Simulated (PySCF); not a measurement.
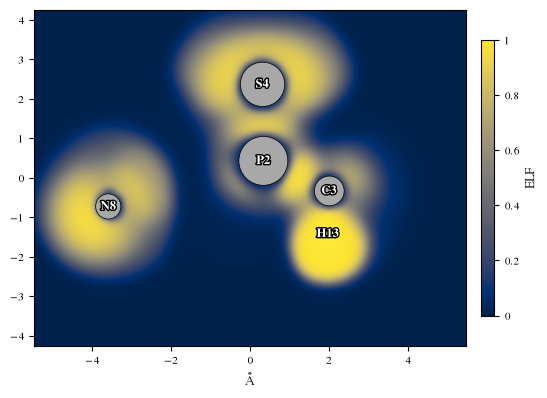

Figure 1: C5H10NPS. Electron localisation function on the plane of atoms P2, C3 and H13. Grey discs cover the atomic cores.

Geometry: GFN2-xTB.

The calculation used PySCF, PBE0/pcSseg-1, SCF density, gas phase, non-relativistic.

```yaml
atoms:
  - { symbol: C, position_ang: [-0.7519, 1.5690, 0.4172] }
  - { symbol: P, position_ang: [-0.5994, -0.2525, 0.5736] }
  - { symbol: C, position_ang: [-2.1811, -0.8892, -0.1105] }
  - { symbol: S, position_ang: [-0.1579, -0.8867, 2.3528] }
  - { symbol: C, position_ang: [0.6347, -0.7785, -0.7114] }
  - { symbol: C, position_ang: [2.0579, -0.4738, -0.2408] }
  - { symbol: C, position_ang: [2.3724, 0.9166, -0.4349] }
  - { symbol: N, position_ang: [2.5962, 2.0227, -0.6183] }
  - { symbol: H, position_ang: [-1.5658, 1.8890, 1.0682] }
  - { symbol: H, position_ang: [0.1715, 2.0335, 0.7603] }
  - { symbol: H, position_ang: [-0.9548, 1.8668, -0.6091] }
  - { symbol: H, position_ang: [-2.1496, -1.9779, -0.0997] }
  - { symbol: H, position_ang: [-2.3533, -0.5296, -1.1225] }
  - { symbol: H, position_ang: [-2.9886, -0.5595, 0.5423] }
  - { symbol: H, position_ang: [0.4189, -0.2988, -1.6684] }
  - { symbol: H, position_ang: [0.5107, -1.8603, -0.8225] }
  - { symbol: H, position_ang: [2.1422, -0.7099, 0.8284] }
  - { symbol: H, position_ang: [2.7890, -1.0747, -0.7896] }
```

### What does the map show?

- The section cuts through P, C, S, N and H sites.
- C–P (1.84 Å): the ELF peaks at about 0.95 between the atoms; a covalent bond.
- P–S (1.94 Å): the ELF peaks at about 0.85 between the atoms: a covalent bond.
- C–H (1.09 Å): the ELF climbs to about 1 towards the hydrogen, as it does in any bond to H (a covalent bond by its length).
- The ELF also peaks beside N8 and S4, away from the bonds: lone-pair regions.

Time and hardware: the PBE0/pcSseg-1 NMR shielding run behind this (18 atoms in its input) took 2.1 min on one thread (processor not recorded).
